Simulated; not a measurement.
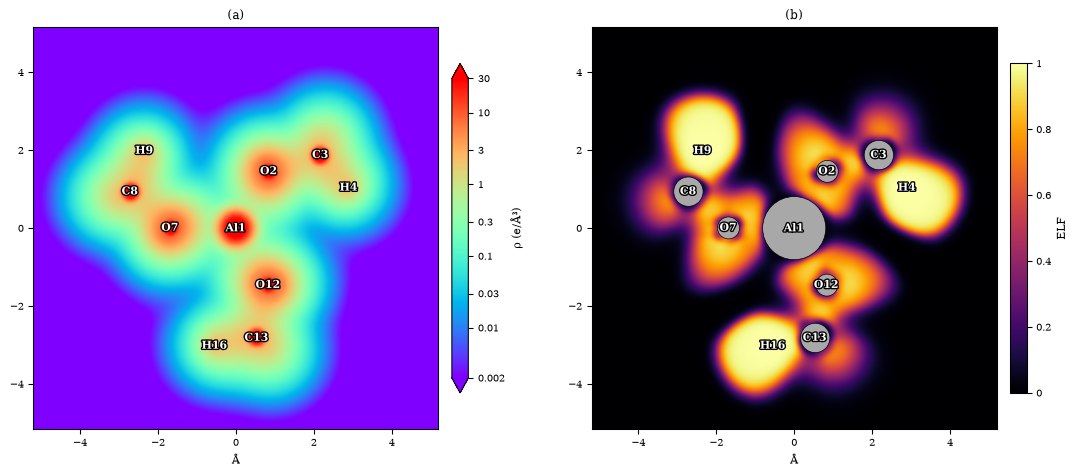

Figure 1: C₃H₉AlO₃. (a) electron density; (b) electron localisation function on the plane of atoms Al1, O7 and C8. Grey discs cover the atomic cores in the ELF map.

Geometry: PBE0-D4/def2-SVP.

Theory: RKS PBE0-D4/def2-TZVP.

| atom | x (Å) | y (Å) | z (Å) |
| --- | --- | --- | --- |
| Al | 0.0021 | 0.0008 | -0.0014 |
| O | 1.4165 | 0.2172 | -0.8929 |
| C | 2.6504 | -0.4046 | -1.0302 |
| H | 2.7457 | -1.3163 | -0.4118 |
| H | 3.4681 | 0.2803 | -0.7412 |
| H | 2.8254 | -0.6954 | -2.0816 |
| O | -1.2855 | 1.0727 | -0.1870 |
| C | -1.5854 | 2.2074 | -0.9284 |
| H | -0.7578 | 2.5218 | -1.5909 |
| H | -1.8205 | 3.0577 | -0.2630 |
| H | -2.4733 | 2.0358 | -1.5635 |
| O | -0.1246 | -1.2889 | 1.0768 |
| C | -1.0655 | -1.8031 | 1.9589 |
| H | -0.6557 | -1.8475 | 2.9841 |
| H | -1.3455 | -2.8337 | 1.6752 |
| H | -1.9944 | -1.2043 | 1.9969 |

Question: What do the fields say about this system?

Answer: Atoms in the plane: Al, O, C and H. C–O (1.39 Å): ρ is about 2.1 e/Å³ halfway, with its minimum of 1.8 e/Å³ about 0.5 Å from C; the ELF peaks at about 0.85 between the atoms, as expected for a polar covalent bond. Al–O (1.69 Å): ρ is about 0.91 e/Å³ halfway; the ELF peaks at about 0.85 in the valence shell of O, 0.6 Å from its nucleus, and is about 0.45 at the midpoint. C–H (1.11 Å): the density is about 2 e/Å³ at the midpoint; the ELF climbs to about 1 towards the hydrogen, as it does in any bond to H; a covalent bond by its length. The ELF also peaks beside O12, O7 and O2, away from the bonds: lone-pair regions.

Run time: the PBE0-D4/def2-TZVP single point behind this (16 atoms in its input) took 3.9 s on one NVIDIA H100 GPU, with 2 threads of AMD EPYC 7R13. Command: `dft run in.yaml --threads 2 --pin off --events-out ev --progress --plain --max-ram 31744MiB --backend cuda --devices 0, --max-vram 18GiB`. The host and GPU were shared with other jobs. The program was a development build.
